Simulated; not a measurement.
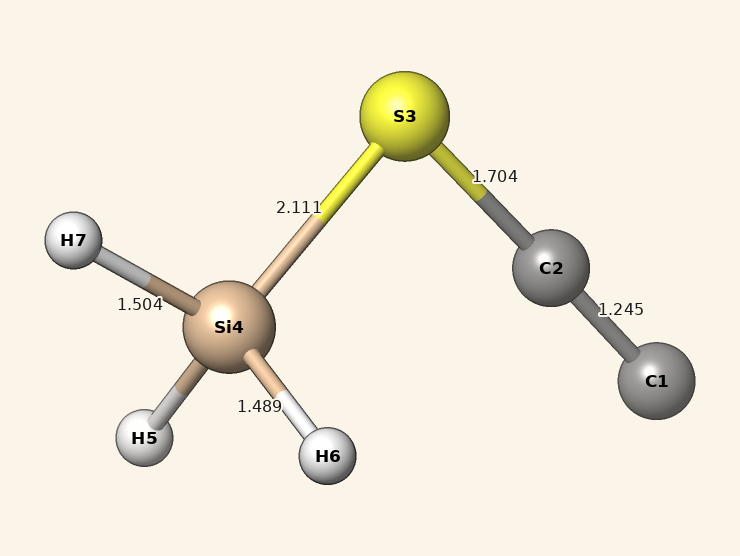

Bond lengths are marked in Å; every bond is drawn as one stick. The species has charge −1 and is a spin singlet. Computed geometry: PBE0-D4/def2-TZVPD optimisation. No frequency run is at hand to confirm it as a minimum.

**Which of the marked bonds are single, double, triple or aromatic?**

C1–C2 triple; C2–S3 single; S3–Si4 single; Si4–H6 single; Si4–H7 single. This is one Lewis structure.

**Write the SMILES.**

[C-]#CS[SiH3]

Time and hardware: the PBE0-D4/def2-TZVPD relaxation behind this (7 atoms in its input) took 28 s on 2 threads of Arm Neoverse V2. The host was shared with other jobs. The program was a development build.
